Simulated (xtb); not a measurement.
# C$_{3}$H$_{7}$NO: single-point calculation

- system: C$_{3}$H$_{7}$NO (propionamide), SMILES CCC(N)=O
- method: GFN1-xTB (xtb 6.7.1 later snapshot)

The geometry comes from this level: GFN2-xTB.

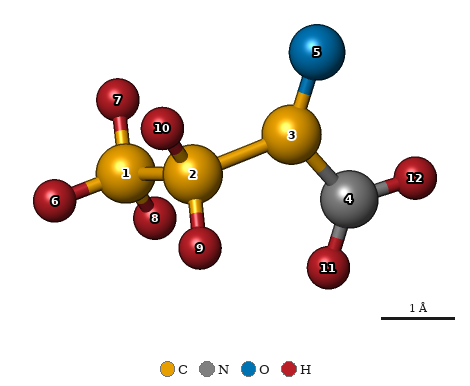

Fig. 1: The input geometry (ball-and-stick view, seen at a tilt; atoms are numbered from 1 in the order of the input).

## Input (mol.coord)
```
$coord
     -1.282557120784      2.428203583838     -0.394518123038  c
      0.508298533002      0.875264449143      1.257650530461  c
      1.626959706997     -1.284579127737     -0.264297095790  c
      0.067595503478     -3.301162567109     -0.509224498803  n
      3.700669567116     -1.229663686555     -1.221745734093  o
     -2.064261229496      3.994295212360      0.682436795386  h
     -0.267585219247      3.188421506514     -2.010536315773  h
     -2.835817508920      1.273221873728     -1.088085405298  h
     -0.499152258559      0.132639876687      2.897554861411  h
      2.055681872890      2.068834366718      1.908321029692  h
     -1.655173318037     -3.354263871211      0.282438466587  h
      0.645341471560     -4.791211616376     -1.539975613480  h
$end
```

## File xtb.inp
```
$scc
   broydamp=0.05
$end
```

Launch command:
```bash
xtb mol.coord --gfn1 --uhf 0 -I xtb.inp --sp > xtb.out 2> xtb.err
```

## The program's output
```
* xtb version 6.7.1
   ID    Z sym.   atoms
    1    6 c      1-3
    2    7 n      4
    3    8 o      5
    4    1 h      6-12

           -------------------------------------------------
          |                Calculation Setup                |
           -------------------------------------------------

          program call               : xtb mol.coord --gfn1 --uhf 0 -I xtb.inp --sp
          coordinate file            : mol.coord
          omp threads                :                     1

########################################################################
[WARNING] Please study the warnings concerning your input carefully
-1- prog_main_parseArguments: The use of '--gfn1' is discouraged, please use '--gfn 1' next time
########################################################################

           -------------------------------------------------
          |                 G F N 1 - x T B                 |
           -------------------------------------------------

      * Hamiltonian:
        H0-scaling (s, p, d)           1.850000    2.250000    2.000000
        zeta-weighting                 0.000000
      * Dispersion:
        s8                             2.400000
        a1                             0.630000
        a2                             5.000000
        s9                             0.000000
      * Repulsion:
        kExp                           1.500000
        rExp                           1.000000
      * Coulomb:
        alpha                          2.000000
        third order                    atomic
        anisotropic                    false
      * Halogen bond correction:
        rad-scale                      1.300000
        damping                        0.440000

          ...................................................
          :                      SETUP                      :
          :.................................................:
          :  # basis functions                  34          :
          :  # atomic orbitals                  34          :
          :  # shells                           24          :
          :  # electrons                        30          :
          :  # halogen bonds                     0          :
          :  max. iterations                   250          :
          :  Hamiltonian                  GFN1-xTB          :
          :  restarted?                      false          :
          :  GBSA solvation                  false          :
          :  PC potential                    false          :
          :  electronic temp.          300.0000000     K    :
          :  accuracy                    1.0000000          :
          :  -> integral cutoff          0.2500000E+02      :
          :  -> integral neglect         0.1000000E-07      :
          :  -> SCF convergence          0.1000000E-05 Eh   :
          :  -> wf. convergence          0.2000000E-04 e    :
          :  Broyden damping             0.0500000          :
          :  net charge                          0          :
          :  unpaired electrons                  0          :
          ...................................................

 iter      E             dE          RMSdq      gap      omega  full diag
   1    -18.1619066 -0.181619E+02  0.777E+00    5.79       0.0  T
   2    -18.1812420 -0.193354E-01  0.735E+00    5.80       1.0  T
   3    -18.0787298  0.102512E+00  0.394E+00    3.91       1.0  T
   4    -17.6130658  0.465664E+00  0.701E+00    2.92       1.0  T
   5    -18.2419146 -0.628849E+00  0.745E-01    5.73       1.0  T
   6    -18.2377932  0.412140E-02  0.906E-01    5.84       1.0  T
   7    -18.2453548 -0.756162E-02  0.368E-01    5.63       1.0  T
   8    -18.2455144 -0.159560E-03  0.351E-01    5.62       1.0  T
   9    -18.2469223 -0.140789E-02  0.123E-01    5.51       1.0  T
  10    -18.2469599 -0.376256E-04  0.109E-01    5.51       1.0  T
  11    -18.2470933 -0.133360E-03  0.116E-02    5.47       2.5  T
  12    -18.2470942 -0.948281E-06  0.463E-03    5.46       6.2  T
  13    -18.2470938  0.361939E-06  0.615E-03    5.46       4.7  T
  14    -18.2470939 -0.235240E-07  0.597E-03    5.46       4.8  T
  15    -18.2470943 -0.409943E-06  0.818E-04    5.46      35.3  T
  16    -18.2470943 -0.166489E-08  0.727E-04    5.46      39.7  T
  17    -18.2470943 -0.641930E-08  0.124E-05    5.46    2331.0  T
  18    -18.2470943 -0.774492E-12  0.996E-06    5.46    2899.0  T

   *** convergence criteria satisfied after 18 iterations ***

         #    Occupation            Energy/Eh            Energy/eV
      -------------------------------------------------------------
         1        2.0000           -0.8028007             -21.8453
       ...           ...                  ...                  ...
         9        2.0000           -0.5504578             -14.9787
        10        2.0000           -0.5407473             -14.7145
        11        2.0000           -0.5153287             -14.0228
        12        2.0000           -0.5065323             -13.7834
        13        2.0000           -0.4948005             -13.4642
        14        2.0000           -0.4527232             -12.3192
        15        2.0000           -0.4378929             -11.9157 (HOMO)
        16                         -0.2372144              -6.4549 (LUMO)
        17                         -0.1442622              -3.9256
        18                         -0.1326114              -3.6085
        19                         -0.1178448              -3.2067
        20                         -0.0940946              -2.5604
       ...                                ...                  ...
        34                          0.7262751              19.7630
      -------------------------------------------------------------
                  HL-Gap            0.2006786 Eh            5.4607 eV
             Fermi-level           -0.3375536 Eh           -9.1853 eV

 SCC (total)                   0 d,  0 h,  0 min,  0.007 sec
 SCC setup                      ...        0 min,  0.000 sec (  1.008%)
 Dispersion                     ...        0 min,  0.000 sec (  0.493%)
 classical contributions        ...        0 min,  0.000 sec (  0.101%)
 integral evaluation            ...        0 min,  0.001 sec ( 17.288%)
 iterations                     ...        0 min,  0.003 sec ( 45.166%)
 molecular gradient             ...        0 min,  0.003 sec ( 34.762%)
 printout                       ...        0 min,  0.000 sec (  1.040%)

         :::::::::::::::::::::::::::::::::::::::::::::::::::::
         ::                     SUMMARY                     ::
         :::::::::::::::::::::::::::::::::::::::::::::::::::::
         :: total energy             -18.041335995403 Eh    ::
         :: gradient norm              0.008480445125 Eh/a0 ::
         :: HOMO-LUMO gap              5.460741827914 eV    ::
         ::.................................................::
         :: SCC energy               -18.247094284151 Eh    ::
         :: -> electrostatic           0.071248657937 Eh    ::
         :: repulsion energy           0.209355506705 Eh    ::
         :: dispersion energy         -0.003597217956 Eh    ::
         :: halogen bond corr.         0.000000000000 Eh    ::
         :: add. restraining           0.000000000000 Eh    ::
         :: total charge              -0.000000000000 e     ::
         :::::::::::::::::::::::::::::::::::::::::::::::::::::

           -------------------------------------------------
          |                Property Printout                |
           -------------------------------------------------

    * Orbital Energies and Occupations

         #    Occupation            Energy/Eh            Energy/eV
      -------------------------------------------------------------
         1        2.0000           -0.8028007             -21.8453
       ...           ...                  ...                  ...
         3        2.0000           -0.6732901             -18.3212
         4        2.0000           -0.6409045             -17.4399
         5        2.0000           -0.6253901             -17.0177
         6        2.0000           -0.6007918             -16.3484
         7        2.0000           -0.5855330             -15.9332
         8        2.0000           -0.5704548             -15.5229
         9        2.0000           -0.5504578             -14.9787
        10        2.0000           -0.5407473             -14.7145
        11        2.0000           -0.5153287             -14.0228
        12        2.0000           -0.5065323             -13.7834
        13        2.0000           -0.4948005             -13.4642
        14        2.0000           -0.4527232             -12.3192
        15        2.0000           -0.4378929             -11.9157 (HOMO)
        16                         -0.2372144              -6.4549 (LUMO)
        17                         -0.1442622              -3.9256
        18                         -0.1326114              -3.6085
        19                         -0.1178448              -3.2067
        20                         -0.0940946              -2.5604
        21                         -0.0717874              -1.9534
        22                         -0.0613809              -1.6703
        23                         -0.0529680              -1.4413
        24                          0.0909695               2.4754
        25                          0.1073237               2.9204
        26                          0.1995928               5.4312
       ...                                ...                  ...
        34                          0.7262751              19.7630
      -------------------------------------------------------------
                  HL-Gap            0.2006786 Eh            5.4607 eV
             Fermi-level           -0.3375536 Eh           -9.1853 eV

  Mulliken/CM5 charges         n(s)   n(p)   n(d)
     1     -0.07748 -0.22772   1.005  3.073  0.000
     2     -0.08709 -0.18677   1.039  3.049  0.000
     3      0.48523  0.57631   0.992  2.523  0.000
     4     -0.43114 -0.89157   1.409  4.022  0.000
     5     -0.54720 -0.59145   1.722  4.826  0.000
     6      0.03481  0.08654   0.965  0.000  0.000
     7      0.04479  0.09821   0.955  0.000  0.000
     8      0.02507  0.07911   0.975  0.000  0.000
     9      0.03098  0.08984   0.969  0.000  0.000
    10      0.05426  0.11300   0.946  0.000  0.000
    11      0.22365  0.41661   0.776  0.000  0.000
    12      0.24411  0.43790   0.756  0.000  0.000

Wiberg/Mayer (AO) data.
largest (>0.10) Wiberg bond orders for each atom

 ---------------------------------------------------------------------------
     #   Z sym  total        # sym  WBO       # sym  WBO       # sym  WBO
 ---------------------------------------------------------------------------
     1   6      3.995 --     2      1.001     8      0.988     6      0.987
                             7      0.987
     2   6      3.997 --     1      1.001    10      0.976     9      0.976
                             3      0.968
     3   6      3.889 --     5      1.669     4      1.218     2      0.968
     4   7      3.246 --     3      1.218    11      0.926    12      0.912
                             5      0.161
     5   8      1.936 --     3      1.669     4      0.161
     6   1      1.004 --     1      0.987
     7   1      1.002 --     1      0.987
     8   1      1.005 --     1      0.988
     9   1      1.004 --     2      0.976
    10   1      1.007 --     2      0.976
    11   1      0.954 --     4      0.926
    12   1      0.948 --     4      0.912
 ---------------------------------------------------------------------------

Topologies differ in total number of bonds
Writing topology from bond orders to xtbtopo.mol

 dipole moment from electron density (au)
     X       Y       Z
  -1.8540  -0.4400   0.5821  total (Debye):    5.064

           -------------------------------------------------
          | TOTAL ENERGY              -18.041335995403 Eh   |
          | GRADIENT NORM               0.008480445125 Eh/α |
          | HOMO-LUMO GAP               5.460741827914 eV   |
           -------------------------------------------------

------------------------------------------------------------------------
------------------------------------------------------------------------
 total:
 *  cpu-time:     0 d,  0 h,  0 min,  0.012 sec
 * ratio c/w:     1.000 speedup
 SCF:
 *  cpu-time:     0 d,  0 h,  0 min,  0.007 sec
 * ratio c/w:     1.000 speedup
```

## Standard error
```
normal termination of xtb
```

## Summary

```json
{"quantity": "outcome", "value": "converged"}
{"quantity": "electrons treated", "value": "30"}
{"quantity": "total energy", "value": "−18.041336 hartree"}
{"quantity": "dispersion energy", "value": "−0.003597 hartree"}
{"quantity": "basis functions", "value": "34"}
{"quantity": "HOMO", "value": "−11.92 eV"}
{"quantity": "LUMO", "value": "−6.45 eV"}
{"quantity": "dipole moment", "value": "5.06 D"}
{"quantity": "hardware", "value": "1 thread of Arm Neoverse V2, 24 GiB of memory available, shared host"}
{"quantity": "peak memory", "value": "0.071 GiB"}
```

## Notes

Settings noted for this run: method = gfn1-xtb; task = energy; x = {"broyden_damping": 0.05}.
